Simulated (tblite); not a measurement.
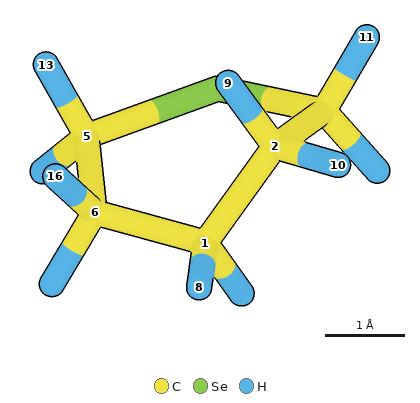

**Figure 1.** The input geometry (stick view, seen at a tilt; atoms are numbered from 1 in the order of the input). Bond lengths as drawn: C–C 1.51 to 1.53 Å, C–H 1.09 Å and C–Se 1.98 to 1.99 Å.

Saddle-point search of C₅H₁₀Se

- system: C₅H₁₀Se
- method: GFN2-xTB saddle search (eigenvector following) and harmonic vibrations, gas phase (tblite 0.8.0)

Input:
```
{"job": {"xc": "GFN2-xTB", "basis": "xTB", "kind": "saddle"}, "charge": 0, "multiplicity": 1}
C      0.308842    -1.037386    -0.421985
C      1.232244    -0.202030     0.463378
C      1.368127     1.208528    -0.069719
Se    -0.393800     2.074733    -0.348804
C     -1.655026     0.592463     0.069392
C     -1.159037    -0.853373    -0.042907
H      0.464220    -0.757347    -1.466389
H      0.551745    -2.097124    -0.319403
H      0.844736    -0.184016     1.484655
H      2.228979    -0.648276     0.491475
H      1.937320     1.846214     0.608820
H      1.855363     1.206073    -1.046641
H     -2.019098     0.797124     1.077049
H     -2.475860     0.775817    -0.625561
H     -1.771368    -1.381876    -0.776589
H     -1.317386    -1.339523     0.923229
```

The first line tells a small driver script what to run in tblite; the rest is the geometry in Å.

Run as:
```bash
OMP_NUM_THREADS=1 python <driver script> task.json out
```

Log:
```
step      E/eV     max force
  0    -516.21394   0.0701
  1    -516.21150   0.0830
  2    -516.21256   0.1620
  3    -516.21219   0.0295
  4    -516.21402   0.0391
  5    -516.21497   0.0412
  6    -516.21519   0.0035
lowest wavenumbers (cm-1): -139.5 86.6 247.2 311.7 376.7 466.4
```

Trajectory as extended XYZ (Å, eV, eV/Å), 7 frames, from step=0 to step=6:
```
16
Properties=species:S:1:pos:R:3:forces:R:3 step=0 energy=-516.21394
C     0.3088   -1.0374   -0.4220    0.0250   0.0000   0.0010
C     1.2322   -0.2020    0.4634   -0.0310   0.0050   0.0000
C     1.3681    1.2085   -0.0697   -0.0040  -0.0010   0.0290
Se   -0.3938    2.0747   -0.3488   -0.0010  -0.0170  -0.0680
C    -1.6550    0.5925    0.0694    0.0050  -0.0010  -0.0070
C    -1.1590   -0.8534   -0.0429   -0.0220  -0.0060   0.0130
H     0.4642   -0.7573   -1.4664   -0.0050   0.0150  -0.0050
H     0.5517   -2.0971   -0.3194    0.0000   0.0100  -0.0210
H     0.8447   -0.1840    1.4847    0.0070  -0.0130   0.0040
H     2.2290   -0.6483    0.4915    0.0200  -0.0060   0.0050
H     1.9373    1.8462    0.6088   -0.0300   0.0010   0.0050
H     1.8554    1.2061   -1.0466    0.0250  -0.0040   0.0060
H    -2.0191    0.7971    1.0770    0.0300   0.0100   0.0160
H    -2.4759    0.7758   -0.6256   -0.0210   0.0070   0.0210
H    -1.7714   -1.3819   -0.7766    0.0050   0.0040   0.0030
H    -1.3174   -1.3395    0.9232   -0.0030  -0.0050  -0.0030
16
Properties=species:S:1:pos:R:3:forces:R:3 step=1 energy=-516.21150
C     0.3006   -1.0280   -0.4347   -0.0100  -0.0100  -0.0040
C     1.2438   -0.2162    0.4522   -0.0050   0.0010  -0.0030
C     1.3735    1.2060   -0.0509    0.0030  -0.0060   0.0080
Se   -0.3879    2.0772   -0.3233   -0.0150  -0.0200  -0.0240
C    -1.6686    0.5929    0.0417   -0.0480  -0.0140   0.0080
C    -1.1549   -0.8514   -0.0061   -0.0430  -0.0170   0.0130
H     0.4256   -0.7177   -1.4756   -0.0070  -0.0010   0.0250
H     0.5461   -2.0903   -0.3684   -0.0060   0.0220  -0.0110
H     0.8761   -0.2223    1.4814    0.0070  -0.0070  -0.0160
H     2.2411   -0.6646    0.4522   -0.0070   0.0040  -0.0020
H     1.9346    1.8341    0.6428   -0.0180  -0.0020   0.0070
H     1.8669    1.2245   -1.0251    0.0120   0.0020   0.0150
H    -2.0978    0.8169    1.0220    0.0440  -0.0120  -0.0670
H    -2.4457    0.7578   -0.7099    0.0490  -0.0200   0.0640
H    -1.7889   -1.4261   -0.6886    0.0400   0.0430   0.0550
H    -1.2645   -1.2927    0.9903    0.0030   0.0360  -0.0680
16
Properties=species:S:1:pos:R:3:forces:R:3 step=2 energy=-516.21256
C     0.2896   -1.0218   -0.4471   -0.0280  -0.0140   0.0080
C     1.2557   -0.2313    0.4351    0.0120   0.0070   0.0020
C     1.3764    1.2058   -0.0295    0.0270  -0.0080   0.0040
Se   -0.3850    2.0748   -0.3175   -0.0150  -0.0130   0.0020
C    -1.6792    0.5929    0.0130   -0.0750  -0.0420   0.0200
C    -1.1513   -0.8472    0.0297   -0.0770  -0.0340   0.0190
H     0.3849   -0.6892   -1.4847   -0.0040  -0.0090   0.0440
H     0.5352   -2.0856   -0.4092   -0.0080   0.0240  -0.0040
H     0.9130   -0.2661    1.4735    0.0160  -0.0030  -0.0470
H     2.2534   -0.6797    0.3995   -0.0340   0.0190  -0.0010
H     1.9155    1.8220    0.6932   -0.0190  -0.0230  -0.0210
H     1.8907    1.2562   -0.9927   -0.0140   0.0000   0.0390
H    -2.1604    0.8389    0.9650    0.0470  -0.0320  -0.1060
H    -2.4171    0.7336   -0.7838    0.0860  -0.0320   0.0890
H    -1.8067   -1.4641   -0.5978    0.0850   0.0920   0.1000
H    -1.2149   -1.2392    1.0533    0.0020   0.0680  -0.1470
16
Properties=species:S:1:pos:R:3:forces:R:3 step=3 energy=-516.21219
C     0.2966   -1.0260   -0.4379   -0.0040  -0.0020  -0.0010
C     1.2488   -0.2217    0.4459    0.0000   0.0000  -0.0010
C     1.3741    1.2054   -0.0436    0.0010  -0.0020   0.0030
Se   -0.3877    2.0798   -0.3064   -0.0060  -0.0100  -0.0130
C    -1.6727    0.5923    0.0301   -0.0170  -0.0030   0.0020
C    -1.1531   -0.8486    0.0075   -0.0140  -0.0040   0.0050
H     0.4112   -0.7086   -1.4772   -0.0040   0.0020   0.0060
H     0.5412   -2.0885   -0.3812   -0.0020   0.0060  -0.0060
H     0.8915   -0.2383    1.4784    0.0040  -0.0050  -0.0070
H     2.2461   -0.6694    0.4320   -0.0040   0.0010  -0.0040
H     1.9326    1.8281    0.6567   -0.0090  -0.0010   0.0070
H     1.8686    1.2347   -1.0169    0.0080   0.0030   0.0090
H    -2.1278    0.8211    0.9959    0.0150  -0.0020  -0.0250
H    -2.4289    0.7478   -0.7421    0.0180  -0.0080   0.0220
H    -1.7940   -1.4377   -0.6534    0.0110   0.0120   0.0220
H    -1.2466   -1.2702    1.0123    0.0040   0.0140  -0.0190
16
Properties=species:S:1:pos:R:3:forces:R:3 step=4 energy=-516.21402
C     0.2903   -1.0233   -0.4449   -0.0070  -0.0030   0.0020
C     1.2542   -0.2297    0.4361    0.0050   0.0010   0.0000
C     1.3748    1.2056   -0.0316    0.0110   0.0000   0.0020
Se   -0.3868    2.0749   -0.3176    0.0020   0.0010  -0.0050
C    -1.6769    0.5921    0.0164   -0.0120  -0.0130   0.0030
C    -1.1514   -0.8461    0.0253   -0.0170  -0.0110   0.0060
H     0.3899   -0.6948   -1.4824   -0.0030  -0.0010   0.0090
H     0.5347   -2.0865   -0.4023   -0.0020   0.0060  -0.0030
H     0.9102   -0.2623    1.4730    0.0060  -0.0030  -0.0130
H     2.2516   -0.6767    0.4031   -0.0090   0.0040  -0.0030
H     1.9155    1.8225    0.6882   -0.0100  -0.0100  -0.0060
H     1.8871    1.2535   -0.9953   -0.0040   0.0020   0.0170
H    -2.1514    0.8342    0.9690    0.0050  -0.0040  -0.0170
H    -2.4171    0.7337   -0.7735    0.0120  -0.0080   0.0120
H    -1.8034   -1.4555   -0.6064    0.0200   0.0200   0.0270
H    -1.2212   -1.2418    1.0429    0.0030   0.0180  -0.0320
16
Properties=species:S:1:pos:R:3:forces:R:3 step=5 energy=-516.21497
C     0.2842   -1.0216   -0.4510   -0.0040  -0.0030   0.0030
C     1.2584   -0.2368    0.4267    0.0080   0.0030   0.0030
C     1.3741    1.2065   -0.0195    0.0210   0.0150  -0.0030
Se   -0.3863    2.0650   -0.3543    0.0220  -0.0040  -0.0010
C    -1.6793    0.5922    0.0063    0.0050  -0.0100   0.0020
C    -1.1506   -0.8437    0.0389   -0.0070  -0.0100   0.0010
H     0.3715   -0.6845   -1.4868    0.0000  -0.0020   0.0080
H     0.5280   -2.0852   -0.4196   -0.0010   0.0040   0.0000
H     0.9277   -0.2859    1.4673    0.0060   0.0000  -0.0160
H     2.2560   -0.6820    0.3748   -0.0120   0.0050   0.0010
H     1.8883    1.8191    0.7243   -0.0210  -0.0220  -0.0270
H     1.9137    1.2734   -0.9678   -0.0200   0.0020   0.0360
H    -2.1564    0.8497    0.9527   -0.0030   0.0000   0.0050
H    -2.4160    0.7196   -0.7882   -0.0060  -0.0020  -0.0030
H    -1.8108   -1.4678   -0.5689    0.0140   0.0140   0.0160
H    -1.2022   -1.2181    1.0652    0.0020   0.0110  -0.0250
16
Properties=species:S:1:pos:R:3:forces:R:3 step=6 energy=-516.21519
C     0.2819   -1.0217   -0.4528    0.0000   0.0000   0.0010
C     1.2613   -0.2402    0.4217    0.0010   0.0000   0.0000
C     1.3728    1.2068   -0.0140    0.0010   0.0000   0.0000
Se   -0.3852    2.0623   -0.3640    0.0010  -0.0010   0.0000
C    -1.6807    0.5928    0.0012    0.0000  -0.0010   0.0000
C    -1.1498   -0.8414    0.0445   -0.0010  -0.0010   0.0000
H     0.3650   -0.6836   -1.4884    0.0000   0.0000   0.0000
H     0.5242   -2.0856   -0.4234    0.0000   0.0000   0.0000
H     0.9383   -0.2973    1.4639    0.0010   0.0000  -0.0020
H     2.2587   -0.6835    0.3597   -0.0010   0.0010   0.0000
H     1.8763    1.8158    0.7383   -0.0020  -0.0020  -0.0020
H     1.9209    1.2834   -0.9553   -0.0010   0.0000   0.0030
H    -2.1624    0.8555    0.9441    0.0000   0.0000  -0.0010
H    -2.4142    0.7144   -0.7975    0.0000   0.0000   0.0010
H    -1.8131   -1.4718   -0.5521    0.0010   0.0010   0.0020
H    -1.1938   -1.2057    1.0741    0.0000   0.0010  -0.0020
```

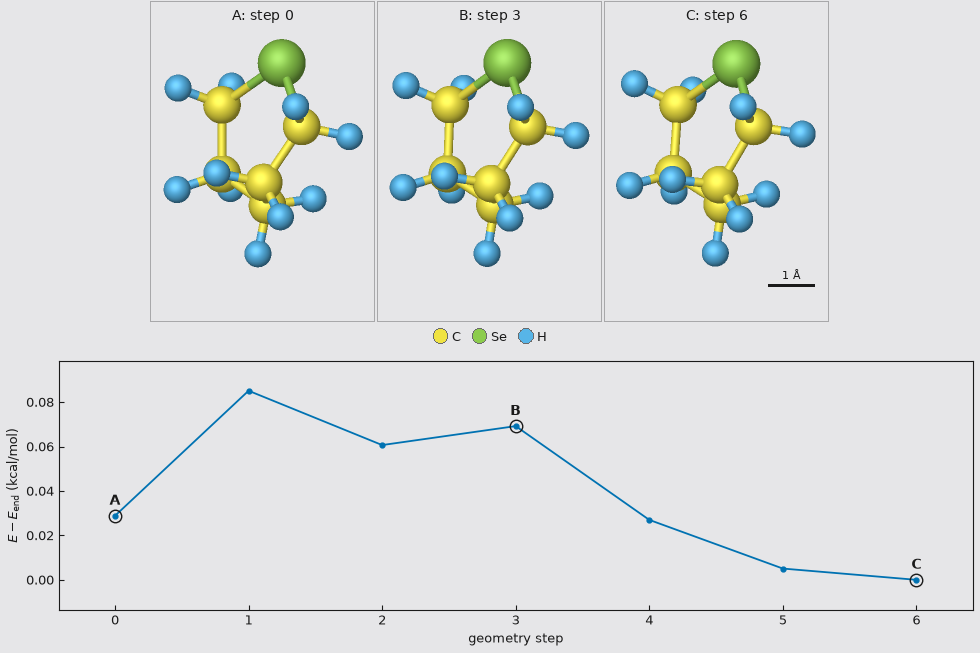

**Figure 2.** Frames of the saddle-point search (ball-and-stick view, seen at a tilt) above the curves, on which the letters mark them (steps are counted from 0).

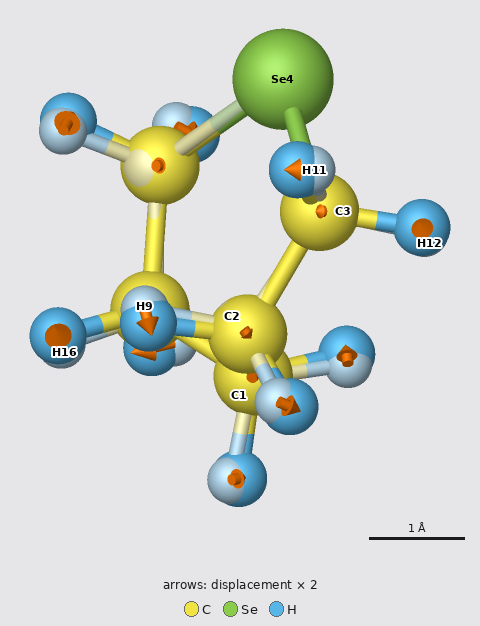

**Figure 3.** Start (faint) and end (solid) with the displacements as orange arrows, magnified 2 times (ball-and-stick view, seen at a tilt). The two geometries are laid on each other by the best rigid fit. The energy falls by 0.03 kcal/mol in 6 geometry steps. The largest force component goes from 0.068 to 0.003 eV/Å. The largest move after the best rigid fit is that of H15, 0.25 Å. By element the largest moves are H 0.25 Å, C 0.09 Å, Se 0.02 Å. (Atoms are counted from 1 in the order of the input.)

Results in brief:

| quantity | value |
| --- | --- |
| outcome | converged |
| total energy | −516.2152 eV |
| point group | C1 |
| hardware | 1 CPU thread, shared host |
| wall time | 2.4 s |
| peak memory | 0.2 GiB |

Hardware: one thread of Intel Xeon Platinum 8488C. The machine was shared with other jobs.
